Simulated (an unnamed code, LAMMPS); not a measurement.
# Molecular dynamics of a frame of liquid 80SiO2-10Al2O3-5CaO-5Na2O (mol %) from 3000 K, run at 400 K (126 atoms), part 2 of 2

Wanted: a short trajectory of a frame of liquid 80SiO2-10Al2O3-5CaO-5Na2O (mol %) from 3000 K, run at 400 K (126 atoms) with its pair distributions.

unnamed code; Kohn-Sham DFT, PBE, PAW (set soft_2), plane waves.

The cell: 32 Si, 8 Al, 2 Ca, 4 Na and 80 O. The starting topology of bonds comes from the classical model. The cell was made at 3000 K but the dynamics is set to 400 K: the trajectory isn't one at 3000 K. Only the Γ point is sampled, in a cell whose shortest periodic width is 12 Å. The dynamics at 400 K ended early because an SCF cycle along the way didn't converge; what follows describes the steps made before.

So far. Step 3 (Dynamics started at 400 K): Over the second half of 13 fs the temperature averages 1669 K, rising from about 1512 to 1727 K (means over the first and last quarter of that half). The conserved energy stays within 1.01 meV/atom. From first frame to last O has the largest mean square displacement, 0.023 Å² at the end; the farthest move is 0.28 Å. The mean temperature of 1669 K lies well off the 400 K of the input, so the thermostat hasn't yet brought the run to equilibrium.

### Step 5. Single point at the last frame

The last frame is solved once more, with the analyses that the dynamics left out.

Input file input.yaml:

```yaml
crystal:
  lattice:
    - [12.1198, 0.0, 0.0]
    - [0.0, 12.1198, 0.0]
    - [0.0, 0.0, 12.1198]
  atoms:
    - { symbol: Si, position: [0.1366, 0.42302, 0.71847] }
    - { symbol: Si, position: [0.57783, 0.0428, 0.5668] }
    - { symbol: Si, position: [0.13049, 0.29866, 0.29531] }
    - { symbol: Si, position: [0.4627, 0.79545, 0.91386] }
    - { symbol: Si, position: [0.0095, 0.35121, 0.53648] }
    - { symbol: Si, position: [0.76419, 0.67419, 0.67731] }
    - { symbol: Si, position: [0.3479, 0.11907, 0.23597] }
    - { symbol: Si, position: [0.34768, 0.29819, 0.54218] }
    - { symbol: Si, position: [0.50166, 0.76734, 0.17163] }
    - { symbol: Si, position: [0.57848, 0.8067, 0.48838] }
    - { symbol: Si, position: [0.53299, 0.37166, 0.71123] }
    - { symbol: Si, position: [0.0518, 0.64201, 0.58856] }
    - { symbol: Si, position: [0.01996, 0.56792, 0.99556] }
    - { symbol: Si, position: [0.7629, 0.09318, 0.73298] }
    - { symbol: Si, position: [0.60263, 0.11729, 0.30932] }
    - { symbol: Si, position: [0.72302, 0.92237, 0.16812] }
    - { symbol: Si, position: [0.26504, 0.9753, 0.84189] }
    - { symbol: Si, position: [0.0107, 0.92427, 0.31102] }
    - { symbol: Si, position: [0.90362, 0.26417, 0.17902] }
    - { symbol: Si, position: [0.07933, 0.73814, 0.13791] }
    - { symbol: Si, position: [0.95183, 0.01042, 0.11665] }
    - { symbol: Si, position: [0.80474, 0.53754, 0.8823] }
    - { symbol: Si, position: [0.71675, 0.46948, 0.54207] }
    - { symbol: Si, position: [0.86272, 0.87471, 0.6925] }
    - { symbol: Si, position: [0.3336, 0.04026, 0.59942] }
    - { symbol: Si, position: [0.29405, 0.70056, 0.28086] }
    - { symbol: Si, position: [0.51533, 0.41585, 0.13351] }
    - { symbol: Si, position: [0.32747, 0.16853, 0.9984] }
    - { symbol: Si, position: [0.31245, 0.44273, 0.30461] }
    - { symbol: Si, position: [0.64239, 0.96241, 0.91778] }
    - { symbol: Si, position: [0.10167, 0.32924, 0.96061] }
    - { symbol: Si, position: [0.5584, 0.20363, 0.91038] }
    [... 88 atom lines left out ...]
    - { symbol: O, position: [0.61016, 0.40657, 0.61068] }
    - { symbol: O, position: [0.74881, 0.60069, 0.78025] }
    - { symbol: O, position: [0.13179, 0.561, 0.68998] }
    - { symbol: O, position: [0.84299, 0.41883, 0.82774] }
    - { symbol: O, position: [0.69554, 0.94767, 0.03132] }
    - { symbol: O, position: [0.48417, 0.14685, 0.26532] }
kpoints:
  mp_grid: { grid: [1, 1, 1] }
hamiltonian:
  xc: pbe
scf:
  occupations: { method: fixed }
output:
  forces: true
  stress: true
  populations: intrinsic
  dos:
    method: { smearing: { sigma: 0.1 } }
    de: 0.1
    projected: { site_lists: { Al: [Al], Ca: [Ca], Na: [Na], O: [O], Si: [Si] } }
  eigenvalues: true
  write_density: true
  write_potential: true
  volumetric_format: npy
```

Started as:

```
$ dft run input.yaml --threads 4 --pin off --max-ram 8192MiB --backend cpu --events-out ev --progress --plain --runs-dir out
```

Numbers of over 12 decimals in the logs are rounded to 6 here.

Log:

```text
[...]
Crystal: 126 atoms, lattice volume = 1780.272 Å³
Basis set: ecut = 420 eV, 34889 PW (Γ), exchange–correlation on 180×180×180 points (8 copies of the dense FFT grid, shifted against one another)
Bands: 470, of which v1, the nominal top of the filled ones, is band 344 counted from 1 (343 counted from 0)
Symmetry: 1 space group operations
[...]
k-points: 1
[...]
SCF iter   1: F=—  HF=-79723.051067 eV  |F-HF|=—  |Δ(HF+E_count)|=         —  Δρ=6.38e-3  dr2=1.34e0  ethr=1.77e-3  ⟨swp⟩=5.0  Hψ=1837  notcnv=0  defer=124
[...]
SCF iter  70: F=-79722.805317 eV  HF=-79722.805317 eV  |F-HF|=6.44e-8  |Δ(HF+E_count)|=   1.31e-9  Δρ=1.51e-6  dr2=7.10e-8  ethr=1.45e-11  ⟨swp⟩=20.0  Hψ=4038  notcnv=0
SCF 1 converged in 70 iterations: F = -79722.805317 eV  dr2 = 7.10e-8
[...]
SCF converged after 70 iterations
Free energy (F): -79722.805317 eV
[...]
Internal energy: -79722.805317 eV  (E = F + TS)
E sigma→0 (E₀):  -79722.805317 eV
Fermi energy:    5.142272 eV
[...]
--- Forces (eV/Å), atoms counted from 1 ---
  atom   1  Si     2.49853742     3.49261223    -2.59196083
  atom   2  Si     3.54011018    -2.01565832     1.21768934
  atom   3  Si     1.09247748     0.52771655    -0.62822504
  atom   4  Si    -4.04993671     3.45900130     0.84589015
  atom   5  Si     0.14119999    -1.60893480     0.31702209
  atom   6  Si     3.86184123     0.61649271    -3.04924147
  atom   7  Si     0.39877174     0.88018714     5.08941186
  atom   8  Si    -5.64002756     4.61360683    -2.83234516
  atom   9  Si     1.94968603    -4.82332446    -0.51511929
  atom  10  Si    -0.19845248    -0.29449667    -1.05343987
  atom  11  Si    -1.63720040    -1.90170641    -0.16426252
  atom  12  Si    -0.20953134    -0.08007953     2.11921093
  atom  13  Si     6.81857325     2.15771910    -0.00347612
  atom  14  Si     1.55503377     0.65826732    -0.24064040
[...]
atom 125  O      0.97457186    -0.25858016     3.38433398
  atom 126  O     -3.74649646     0.00875160    -1.94892809
  max |Σ_I F_I| component: 1.55e-5 eV/Å
--- Stress (GPa, compression-positive) ---
       -3.873956       1.520166       1.046893
        1.520163      -1.602685       0.702731
        1.046895       0.702736      -2.817391
  P = ⅓ Tr σ = -2.7647 GPa (-27.647 kbar)
--- Band table (eV) ---
[...]
--- intrinsic populations: 126 sites ---
  site symbol       q [e]
     0     Si      2.3351
     1     Si      2.2704
     2     Si      2.3287
[...]
125      O      6.8740
  spilling = 0.000000 (of n_electrons = 688.000000)
```

Run time: 1.9 min. Hardware: 4 threads of Arm Neoverse V2, shared host; peak memory 2.7 GiB; 7.5 min of CPU time.

Numbers from this run:

```yaml
free_energy: -79722.8053 eV
free_energy_per_atom: -632.7207 eV/atom
scf_cycles: 70
pressure: -2.765 GPa
r_m_s_force_component: 1.918 eV/Å
longest_force: 7.818 eV/Å
fermi_energy: 5.142 eV
spacing_of_highest_filled_and_lowest_empty_level: 0.0014 eV
```

Length of the force by element:

| element | coordination | atoms | mean length of the force (eV/Å) | spread | least | most |
| --- | --- | --- | --- | --- | --- | --- |
| Al | all | 8 | 2.81 | 1.32 | 0.751 | 5.57 |
| Ca | all | 2 | 1.29 | 0.0777 | 1.21 | 1.37 |
| Na | all | 4 | 1.13 | 0.416 | 0.622 | 1.78 |
| O | all | 80 | 2.71 | 1.50 | 0.19 | 7.10 |
| Si | all | 32 | 3.70 | 1.73 | 0.826 | 7.82 |

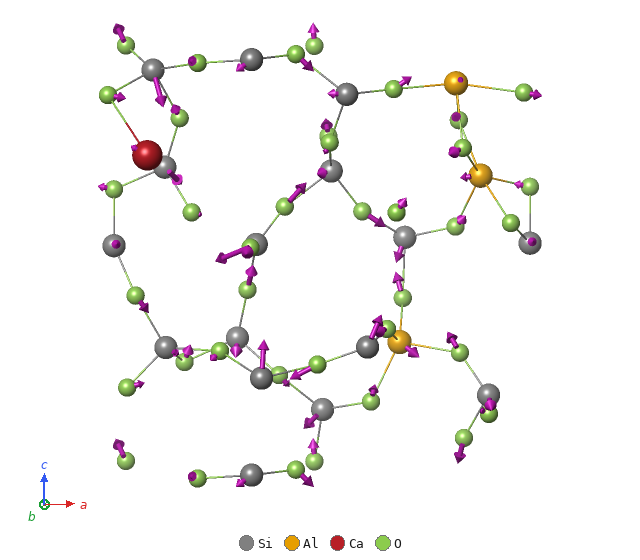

Forces as arrows; the longest in the cell is 7.82 eV/Å. Drawn is a slice 4 Å thick, seen along the normal of the ac plane. Bonds to atoms that aren't drawn are left out.

Intrinsic-atomic-orbital charges by element:

| element | coordination | atoms | mean charge (e) | spread | least | most |
| --- | --- | --- | --- | --- | --- | --- |
| Al | all | 8 | 1.31 | 0.0574 | 1.19 | 1.39 |
| Ca | all | 2 | 1.79 | 0.01 | 1.78 | 1.80 |
| Na | all | 4 | 0.821 | 0.0221 | 0.785 | 0.845 |
| O | all | 80 | -0.895 | 0.0499 | -1.07 | -0.799 |
| Si | all | 32 | 1.69 | 0.0559 | 1.57 | 1.79 |

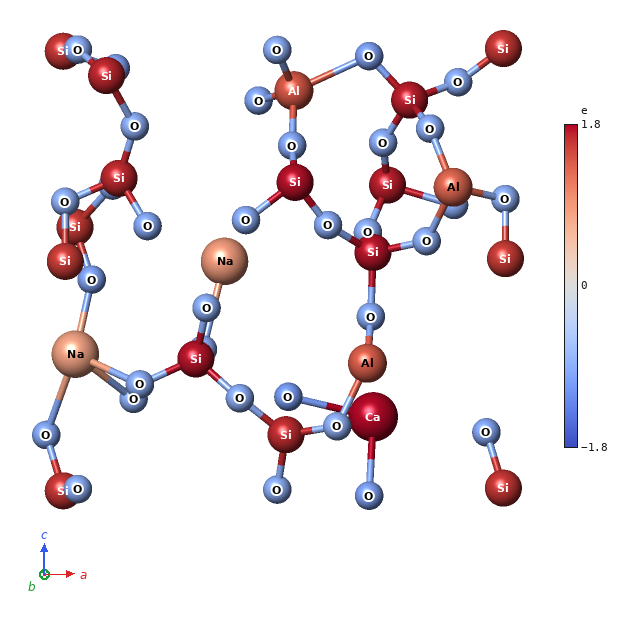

Atoms coloured by intrinsic-atomic-orbital charge. Drawn is a slice 4 Å thick, seen along the normal of the ac plane.

Density of states as counts of states in windows of 1 eV (from the Fermi level), total and the larger projections:

| from (eV) | to (eV) | total | O p | Si p | Si s |
| --- | --- | --- | --- | --- | --- |
| -14 | -13 | 0.0 | 0.0 | 0.0 | 0.0 |
| -13 | -12 | 7.7 | 5.0 | 0.3 | 1.9 |
| -12 | -11 | 13.0 | 8.6 | 0.7 | 2.8 |
| -11 | -10 | 20.3 | 14.1 | 1.9 | 2.9 |
| -10 | -9 | 24.4 | 17.8 | 3.3 | 1.7 |
| -9 | -8 | 37.5 | 28.1 | 5.7 | 1.3 |
| -8 | -7 | 39.7 | 31.1 | 4.9 | 0.6 |
| -7 | -6 | 62.6 | 52.3 | 5.3 | 0.5 |
| -6 | -5 | 78.3 | 69.5 | 3.8 | 0.4 |
| -5 | -4 | 74.4 | 68.6 | 2.2 | 0.3 |
| -4 | -3 | 65.5 | 61.4 | 1.3 | 0.2 |
| -3 | -2 | 37.2 | 35.0 | 0.7 | 0.1 |
| -2 | -1 | 13.5 | 12.6 | 0.3 | 0.0 |
| -1 | 0 | 6.6 | 5.2 | 0.3 | 0.4 |
| 0 | 1 | 3.3 | 1.1 | 0.3 | 0.8 |
| 1 | 2 | 7.8 | 0.9 | 1.1 | 1.6 |
| 2 | 3 | 24.5 | 2.9 | 3.6 | 4.1 |
| 3 | 4 | 29.5 | 3.5 | 8.2 | 3.2 |
| 4 | 5 | 39.8 | 5.1 | 13.3 | 3.5 |

With fixed occupations the program's Fermi level is the highest filled level.

Between -26 and -14 eV lie 196 more states.

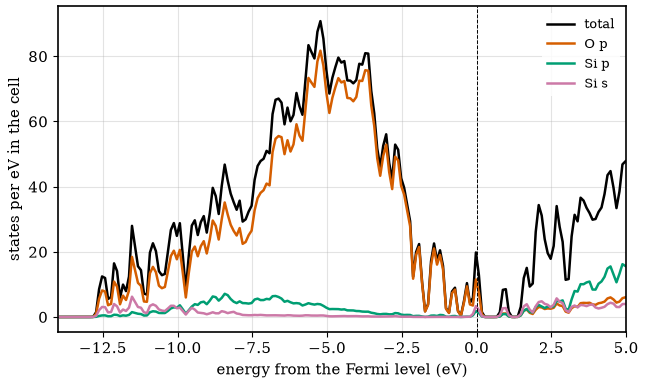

Total and projected density of states, with the broadening of the input.

The levels nearest the highest filled one (over half full), pooled over k-points and spins:

| level less the highest filled one (eV) | occupation |
| --- | --- |
| -1.35 | 2 |
| -1.20 | 2 |
| -1.17 | 2 |
| -0.765 | 2 |
| -0.329 | 2 |
| 0 | 2 |
| 0.0014 | 0 |
| 0.928 | 0 |
| 1.60 | 0 |
| 1.72 | 0 |
| 1.95 | 0 |
| 2.02 | 0 |

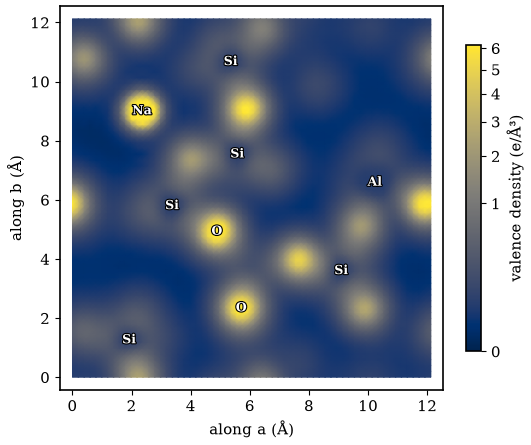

Valence density in the ab plane at fractional z = 0.295, with atoms of Si and Al and Na and O within 0.2 Å of it. It is the smooth field of the valence electrons, not physical close to the nuclei. The map starts off the cell's origin, so that atoms lie inside it. The colour scale is stretched toward low values.

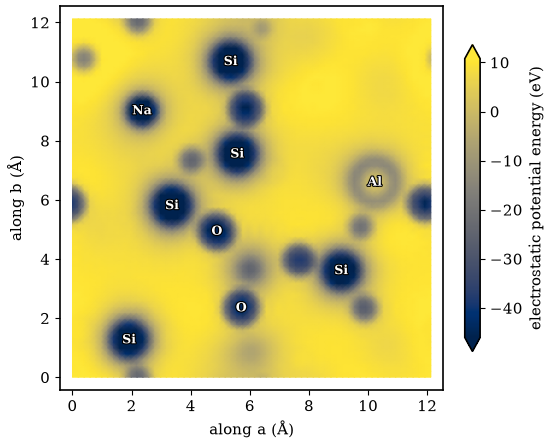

Electrostatic potential energy in the ab plane at fractional z = 0.295, with atoms of Si and Al and Na and O within 0.2 Å of it. With pseudopotentials it is smooth inside the atoms' cores, unlike the true potential. The map starts off the cell's origin, so that atoms lie inside it.

Mean intrinsic-atomic-orbital charges: Al +1.31, Ca +1.79, Na +0.82, O -0.90, Si +1.69 e. Within 0.4 eV of the Fermi level the largest share is O p (69 % of the projected weight).

The surroundings of Si22, picked at random, nearest first, numbered as they follow in the input and with coordinates relative to it.

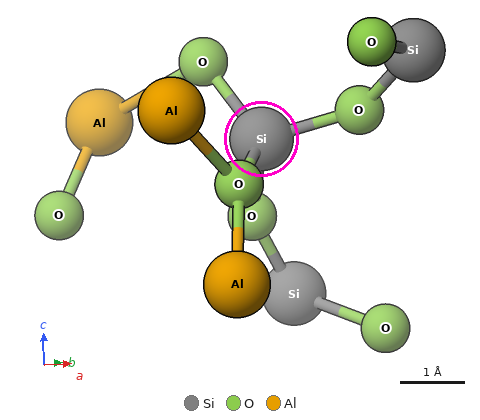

The atoms of the table, within 3.6 Å (arrows a, b, c point along x, y, z); some may hide others; the central atom is ringed.

| atom | x | y | z | distance (Å) | intrinsic-atomic-orbital charge (e) | Fx | Fy | Fz (eV/Å) |
| --- | --- | --- | --- | --- | --- | --- | --- | --- |
| Si22 | 0.00 | 0.00 | 0.00 | 0.00 | 1.71 | -0.68 | -0.45 | 0.12 |
| O122 | -0.68 | 0.77 | -1.24 | 1.60 | -0.88 | -0.99 | -0.49 | 1.98 |
| O74 | 1.38 | 0.70 | 0.43 | 1.61 | -0.87 | -0.92 | 0.24 | -0.18 |
| O59 | -1.11 | 0.10 | 1.21 | 1.64 | -0.99 | -0.70 | 0.65 | -0.91 |
| O124 | 0.46 | -1.44 | -0.66 | 1.65 | -0.88 | -0.58 | -1.79 | 0.70 |
| Si13 | 2.61 | 0.37 | 1.37 | 2.97 | 1.60 | 6.82 | 2.16 | 0.00 |
| Si6 | -0.49 | 1.66 | -2.48 | 3.03 | 1.71 | 3.86 | 0.62 | -3.05 |
| Al33 | 0.27 | -3.09 | 0.56 | 3.15 | 1.32 | 0.34 | 0.64 | 0.18 |
| Al40 | -3.16 | 0.28 | 0.25 | 3.19 | 1.39 | 0.28 | -2.56 | 0.17 |
| Al35 | 1.03 | -2.47 | -2.19 | 3.46 | 1.29 | -1.89 | 0.53 | -0.22 |
| O117 | 2.89 | -1.32 | 1.57 | 3.54 | -0.85 | -1.14 | 4.07 | 2.74 |
| O75 | -3.29 | -0.77 | -1.17 | 3.57 | -0.92 | -0.20 | 2.25 | 2.01 |
| O54 | 1.32 | 1.43 | -3.02 | 3.60 | -0.88 | 0.04 | -0.28 | 0.37 |

### Step 6. Outcome

| Property | Result |
| --- | --- |
| mean temperature, second half | 1669 K |
| temperature swing, second half | 75.65 K |
| slope of the conserved energy against time, by least squares | -46.99 meV/atom/ps |
| free energy per atom | -632.7207 eV/atom |
| pressure | -2.765 GPa |
| r.m.s. force component | 1.918 eV/Å |
| spacing of highest filled and lowest empty level | 0.0014 eV |
| wall time of the 2 DFT runs | 15 min |

What this shows: The dynamics at 400 K ended early because an SCF cycle along the way didn't converge; what follows describes the steps made before. Over the second half of 13 fs the temperature averages 1669 K, rising from about 1512 to 1727 K (means over the first and last quarter of that half). The conserved energy stays within 1.01 meV/atom. The mean temperature of 1669 K lies well off the 400 K of the input, so the thermostat hasn't yet brought the run to equilibrium. The run spans 0.01 ps, too short for its means to be equilibrium values. Occupations were fixed, yet the highest filled and lowest empty levels lie only 0.0014 eV apart (at Γ alone), so the cell may have no gap and the filling was imposed.

Caveats: The pressure of -2.8 GPa is that of one thermal frame at a volume set beforehand, without the kinetic term.

[Logs are printed without paths, hosts, clocks, repeated set-up lines and the standing remarks that a program may print on its own settings, such as how far it seeks lower states.]

[Hosts, paths, dates, database ids (printed as entryN), source tags and the programs' standing remarks are cut or masked in the printed files.]
